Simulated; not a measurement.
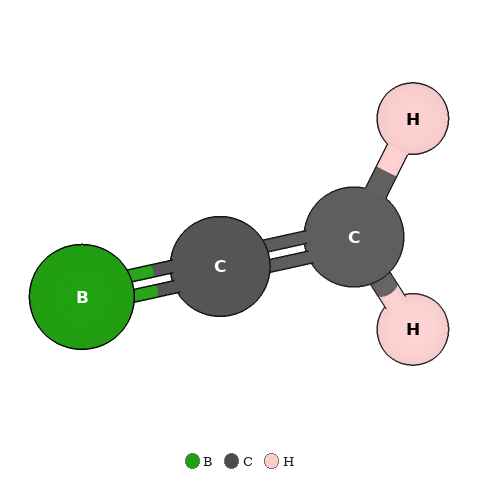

The picture shows a molecular structure as a ball-and-stick model. Multiple sticks mark multiple bonds (one Kekulé form).

Charge 0, doublet. Computed geometry: PBE0-D4/def2-TZVP optimisation. No frequency run is at hand to confirm it as a minimum.

What does the picture show?

The molecule is C₂H₂B. Its SMILES string is `[B]=C=C`. This geometry has C2v symmetry. It is an open-shell species. All atoms lie on one plane. Coordination: 1 C linear; 1 C trigonal planar.

Run time: a run of the PBE0-D4/def2-TZVP relaxation behind this (5 atoms in its input) needed 12 s on 2 threads of Arm Neoverse V2. The host was shared with other jobs. The program was a development build.
